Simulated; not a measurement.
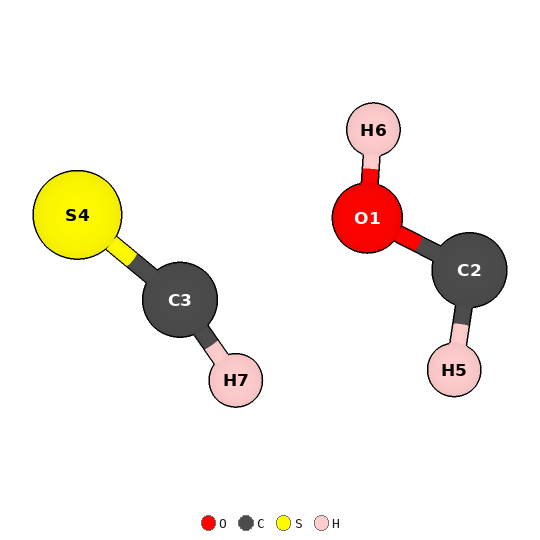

Charge +1, singlet. Computed geometry: PBE0-D4/def2-TZVP optimisation. No frequency run is at hand to confirm it as a minimum.

Which atoms are bonded, and how long are the bonds?

```csv
bond,length (Å)
O1–C2,1.294
O1–H6,0.974
C2–H5,1.114
C3–S4,1.487
C3–H7,1.081
```

A run of the PBE0-D4/def2-TZVP calculation behind this (7 atoms in its input) took 63 s of wall time on 2 threads of Arm Neoverse V2. The host was shared with other jobs. The program was a development build.
